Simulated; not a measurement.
## Single-point calculation of C

- system: C (slab, 2 atoms in the cell)
- method: DFT, PBE, norm-conserving pseudopotentials, the program's default files, scalar-relativistic, no spin polarisation

It belongs to a series of runs on one base structure; here: norm-conserving files. Figures and captions count atoms from 1; the log counts them from 0 in places.

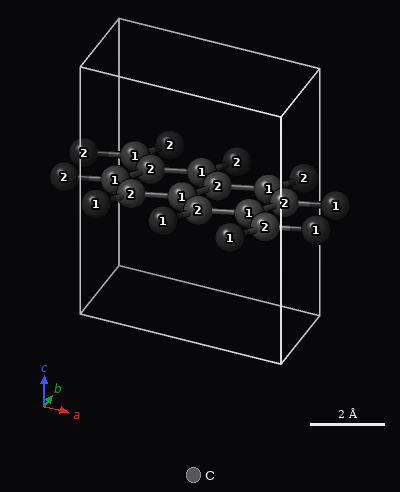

The structure (ball-and-stick view of the 3 × 2 repeat of the cell, with the vacuum cut short, seen slightly off an axis; neighbours outside the cell are drawn fainter; atoms are numbered from 1 in the order of the input). An atom can appear more than once, as a periodic image. Near neighbours in the periodic cell (some may lie outside the picture): C has 3 C at 1.42 Å.

### The input
```yaml
crystal:
  lattice:
    - [2.4665109626, 0.0, 0.0]
    - [-1.2332554813, 2.1360611523, 0.0]
    - [0.0, 0.0, 16.0]
  atoms:
    - { symbol: C, position: [0.3333333333, 0.6666666667, 0.5] }
    - { symbol: C, position: [0.6666666667, 0.3333333333, 0.5] }
kpoints:
  mp_grid: { grid: [21, 21, 1] }
scf:
  occupations: { method: fermi_dirac, width: 0.05 }
hamiltonian:
  xc: pbe
  pseudopotentials: { kind: nc }
output:
  forces: true
  stress: true
  eigenvalues: true
efield:
  axis: 3
  amplitude: 0
  dipole_correction: true
```

Run on 1 thread of Intel Xeon @ 2.50GHz (Skylake/Cascade Lake), 32 GiB of memory available, shared host.

Run as:
```bash
dft run input.yaml --threads 1 --pin off --max-ram 3584MiB --backend cpu --events-out ev --progress --plain --runs-dir out
```

### What the program printed
```
Engine: dft, x86_64-unknown-linux-gnu
Pseudopotentials: kind: nc
Pseudopotential: C, nc, valence charge 4, recommended cutoff 1115.666836 eV (normal), C.nc.paw
Functional definition: PBE
  parameter kappa = 0.804
  parameter beta = 0.06672455060314922
  exchange = pbe_x(kappa = kappa, mu = beta*pi^2/3)
  correlation = pbe_c(beta = beta)
Crystal: 2 atoms, lattice volume = 84.298 Å³
Basis set: ecut = 1115.666836 eV, 7155 PW (Γ), exchange–correlation on 54×54×360 points (8 copies of the dense FFT grid, shifted against one another)
Bands: 8, of which v1, the nominal top of the filled ones, is band 4 counted from 1 (3 counted from 0)
Symmetry: 12 space group operations
k-points: 48 of 441
Non-local potential: C, projectors of the file, l = 0: 2, l = 1: 2
Initial density: superposition of atomic densities (neutral atoms: chi_scale 0, normalization atom)
Initial wavefunctions: pseudopotential atomic-orbital guess
Functional: x = pbe(κ = 0.804, μ = 0.2195149727645171), c = pbe(β = 0.06672455060314922)
SCF iter   1: F=—  HF=-329.317277 eV  |F-HF|=—  |Δ(HF+E_count)|=         —  Δρ=6.02e-2  dr2=2.76e0  ethr=3.10e-3  p=0.000 e·Å  D=5.97e-14 V/Å  ΔV_dip=-0.00 eV  dr2_dipole=4.66e-11  V_vac-E_F(+/−)=8.26/8.26 eV  ⟨swp⟩=7.5  Hψ=3995  notcnv=0
efield: sawtooth ramp at fractional position 0.9500 (placed from the atoms, in the widest stretch of the axis that holds none; the zero of the levels goes with the place), width 0.1000; the density the first Hamiltonian is built on has a dipole p = 0.000 e·Å; the dipole correction subtracts the counter field D = 5.97e-14 V/Å, which shifts the + side's vacuum level by -0.00 eV against the − side's; the planar-averaged density in the ramp window peaks in size at 2.3e-7 e/Å³
preconditioner: auto → LDOS  [metal: Δε(μ)=0.000 eV  Ē_g=18.598 eV  σ=0.050 eV  W_gap=0.00  n_scr=8 (ndim 8)  ℏωp=11.4 eV  f_vac=0.719  D(μ)=0.09/eV (n_scr^D=2)  β→1.0]
SCF iter   2: F=—  HF=-328.197516 eV  |F-HF|=—  |Δ(HF+E_count)|=    1.12e0  Δρ=1.57e-2  dr2=2.47e-1  ethr=3.10e-3  p=-0.000 e·Å  D=-1.25e-5 V/Å  ΔV_dip=0.00 eV  dr2_dipole=2.34e-10  V_vac-E_F(+/−)=2.94/2.94 eV  ⟨swp⟩=4.5  Hψ=1576  notcnv=0
SCF iter   3: F=—  HF=-328.091638 eV  |F-HF|=—  |Δ(HF+E_count)|=   1.06e-1  Δρ=1.08e-3  dr2=4.95e-4  ethr=3.09e-3  p=0.000 e·Å  D=1.38e-6 V/Å  ΔV_dip=-0.00 eV  dr2_dipole=4.31e-12  V_vac-E_F(+/−)=4.31/4.31 eV  ⟨swp⟩=3.9  Hψ=1252  notcnv=0
SCF iter   4: F=—  HF=-328.091649 eV  |F-HF|=—  |Δ(HF+E_count)|=   1.11e-5  Δρ=1.77e-4  dr2=1.14e-5  ethr=6.19e-6  p=-0.000 e·Å  D=-9.88e-7 V/Å  ΔV_dip=0.00 eV  dr2_dipole=1.92e-12  V_vac-E_F(+/−)=4.24/4.24 eV  ⟨swp⟩=2.6  Hψ=842  notcnv=0
SCF iter   5: F=—  HF=-328.091656 eV  |F-HF|=—  |Δ(HF+E_count)|=   6.92e-6  Δρ=1.81e-5  dr2=1.96e-7  ethr=1.42e-7  p=0.000 e·Å  D=5.53e-7 V/Å  ΔV_dip=-0.00 eV  dr2_dipole=5.74e-13  V_vac-E_F(+/−)=4.24/4.24 eV  ⟨swp⟩=2.7  Hψ=670  notcnv=0
iter 6 met the thresholds in force, and the SCF goes on: an eigenvalue changes by 10.21 meV, over its tolerance of 10.00 meV (output.eigenvalues, Limitations)
SCF iter   6: F=-328.091656 eV  HF=-328.091656 eV  |F-HF|=1.03e-8  |Δ(HF+E_count)|=   4.66e-8  Δρ=2.65e-6  dr2=2.58e-9  ethr=1.25e-9  p=-0.000 e·Å  D=-6.48e-7 V/Å  ΔV_dip=0.00 eV  dr2_dipole=8.42e-13  V_vac-E_F(+/−)=4.24/4.24 eV  ⟨swp⟩=10.8  Hψ=3325  notcnv=0
SCF iter   7: F=-328.091656 eV  HF=-328.091656 eV  |F-HF|=9.25e-10  |Δ(HF+E_count)|=   9.69e-9  Δρ=2.56e-7  dr2=2.16e-11  ethr=3.22e-11  p=0.000 e·Å  D=3.50e-7 V/Å  ΔV_dip=-0.00 eV  dr2_dipole=2.47e-13  V_vac-E_F(+/−)=4.24/4.24 eV  ⟨swp⟩=3.6  Hψ=1944  notcnv=0
SCF 1 converged in 7 iterations: F = -328.091656 eV  dr2 = 2.16e-11
```

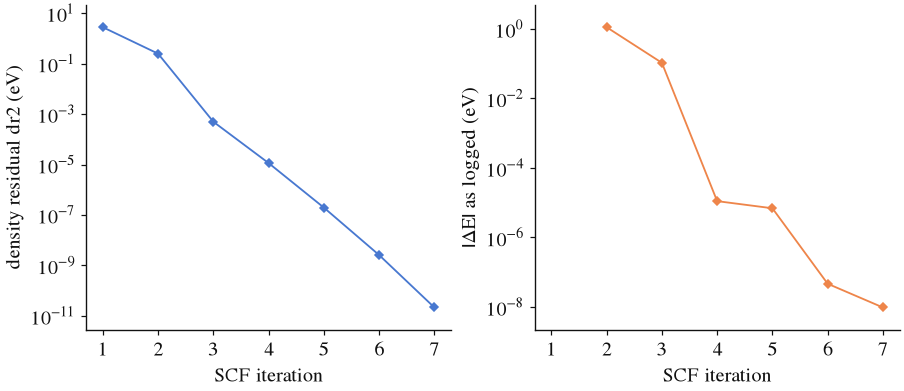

Convergence of the self-consistent field: density residual dr2 and size of the energy change against the SCF iteration. The residual falls at every step.

```
SCF converged after 7 iterations
an eigenvalue changed by more than its tolerance at an iteration that met the thresholds in force, so the SCF went on 1 time: the last check found none over its tolerance
Free energy (F): -328.091656 eV
Harris-Foulkes:  -328.091656 eV  (|F-HF|=9.25e-10)
Internal energy: -328.091027 eV  (E = F + TS)
E sigma→0 (E₀):  -328.091341 eV
Entropy (-TS):   -0.000629 eV (-0.314 meV/atom)
Fermi energy:    -1.879998 eV
Dipole field:    D = -0.000001 V/Å  (p = -0.000000 e·Å, saw-weighted, corrected)
Work function:   Φ+ = 4.2440 eV   Φ− = 4.2440 eV
Levels:          The Fermi level and band energies are counted from a zero that moves with the ramp; work functions are not
--- Per-component energies (eV) ---
  E_band       = -88.257737
  E_kinetic    = 229.832606
  E_local      = -2547.539110  (includes V_loc(G=0)·N_el)
  E_nonlocal   = 0.186326
  E_hartree    = 1178.527443
  E_xc         = -116.860912
  E_vxc        = -127.792516  (∫ρ·V_xc dr)
  E_efield     = 0.000000  (sawtooth field / dipole correction)
  E_vefield    = 0.000000  (∫n·V_field dr)
  E_ewald      = 927.762620
  E_smearing   = -0.000629  (= −TS)
  E_closure    = 0.000000  (closes the sum)
  Σ components = -328.091656   (vs F -328.091656, Δ=0.00e0)
--- Forces (eV/Å), atoms counted from 1 ---
  atom   1  C      0.00000000    -0.00000000     0.00000005
  atom   2  C      0.00000000     0.00000000     0.00000005
  max |Σ_I F_I| component: 1.05e-7 eV/Å
--- Stress (GPa, compression-positive) ---
       -0.025733       0.000000       0.000000
        0.000000      -0.025733       0.000000
        0.000000      -0.000000       0.000089
  P = ⅓ Tr σ = -0.0171 GPa (-0.171 kbar)
--- Band table (eV; the first three rows and the last of 48) ---
  k-point 0: bands = ["-21.4111", "-9.4950", "-4.9386", "-4.9386", "1.3721", "2.2365", "2.7577", "4.3305"]
  k-point 1: bands = ["-21.3576", "-9.4310", "-5.1585", "-5.0541", "1.4448", "2.3099", "2.8319", "4.4037"]
  k-point 2: bands = ["-21.1970", "-9.2395", "-5.7754", "-5.3704", "1.6629", "2.5301", "3.0545", "4.6231"]
  k-point 47: bands = ["-14.4929", "-14.4929", "-12.4420", "-1.8800", "-1.8800", "8.7255", "10.9927", "10.9927"]
```

### Results in brief

| quantity | value |
| --- | --- |
| outcome | converged |
| electrons treated | 8 |
| free energy | −328.0917 eV |
| Fermi energy | −1.880 eV |
| largest force (length of the vector) | under 0.001 eV/Å |
| wall time | 15 s |
| peak memory | 0.5 GiB |
